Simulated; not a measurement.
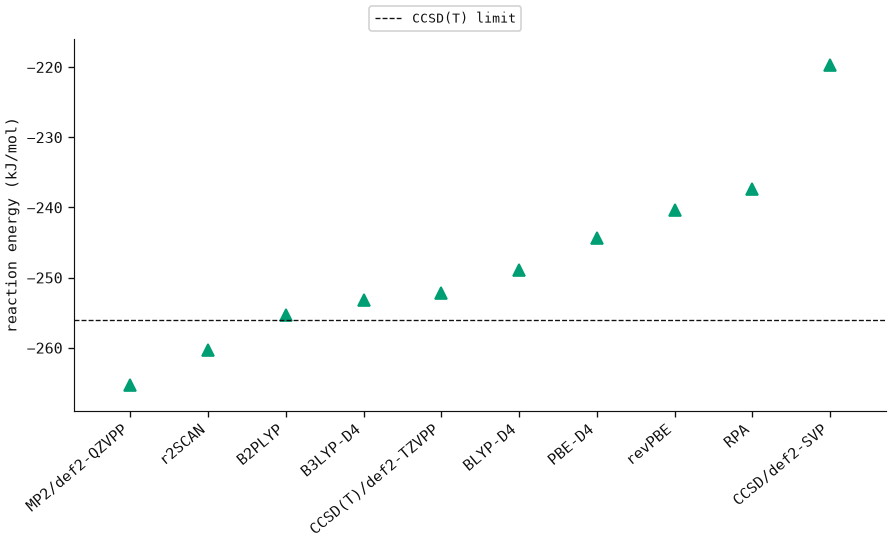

Electronic reaction energy of C₂H₇ClOSi (OCC[SiH2]Cl) → C₂H₇ClOSi (C[Si](C)(O)Cl) (SMILES in brackets) at several levels (functionals in def2-TZVPP unless a basis is named), isolated molecules at PBE0-D4 triple-zeta geometries, minima by their frequencies, no zero-point or thermal terms. The line is frozen-core CCSD(T) at the basis limit (MP2 extrapolated from triple and quadruple zeta, plus CCSD(T) less MP2 in a smaller set). B2PLYP and RPA hold a correlation term that converges slowly with the basis, so part of the distance to the limit is basis error. No dispersion term is added to r2SCAN, B2PLYP and revPBE. The distance of MP2/def2-QZVPP, CCSD(T)/def2-TZVPP and CCSD/def2-SVP to the limit includes basis error.

Question: What do zero-point energy and temperature add?

Answer: Zero-point change 0.9 kJ/mol; at 298.15 K and 1 bar the CCSD(T) limit plus thermal terms gives an enthalpy of reaction of −252.7 and a free energy of −254.6 kJ/mol (harmonic PBE0-D4 modes, ideal gas).

Question: Give the values.

Answer:
```tsv
level	kJ/mol	less CCSD(T) limit
MP2/def2-QZVPP	−265.3	−9.2
r2SCAN	−260.3	−4.2
B2PLYP	−255.3	0.8
B3LYP-D4	−253.2	2.9
CCSD(T)/def2-TZVPP	−252.2	3.9
BLYP-D4	−249.0	7.1
PBE-D4	−244.3	11.7
revPBE	−240.3	15.7
RPA	−237.4	18.7
CCSD/def2-SVP	−219.7	36.4
CCSD(T) limit	−256.1	0.0
```

Note: one conformer of each flexible molecule.
